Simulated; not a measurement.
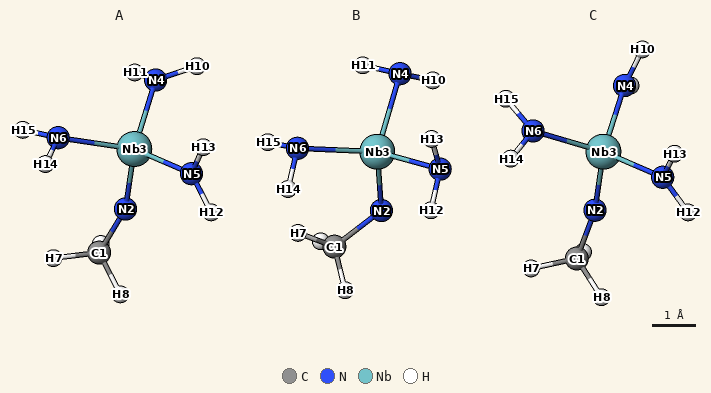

3 geometries from one relaxation of CH$_{9}$N$_{4}$Nb (coarse preliminary run), in shuffled order. The picture is a ball-and-stick view, seen from a free direction.

The start comes from a force field.

Theory: RKS PBE-D4/def2-SVP. Settings: force threshold 0.03 eV/Å; at most 200 steps.

Order the frames from highest to lowest energy.

Answer. B, A, C. They are steps 0, 5, 15, at +55.9 kcal/mol, +8.07 kcal/mol relative to the last. The largest moves after the best rigid fit, 1.26 Å, are those of H atoms. By element the largest moves are H 1.26 Å, N 0.63 Å, C 0.33 Å, Nb 0.27 Å. Among the contacts that change: H–Nb 2.846 → 3.652 Å, N–Nb 1.923 → 1.780 Å, N–Nb 2.130 → 2.000 Å, H–N 1.105 → 1.025 Å. Bond angles that change, for instance: C–N–Nb 123.2° → 167.7°, Nb–N–H 101.6° → 127.2°, Nb–N–H 107.5° → 127.8°. Over 14 accepted moves (15 points after the start) the energy falls by 55.9 kcal/mol. Largest force component: 4 eV/Å at the start, 0.027 eV/Å at the end. The line search rejected the trial step at point 11 of the run, counted from 0. Cost: 40 s on 4 threads of Arm Neoverse V2, with other jobs on the host.
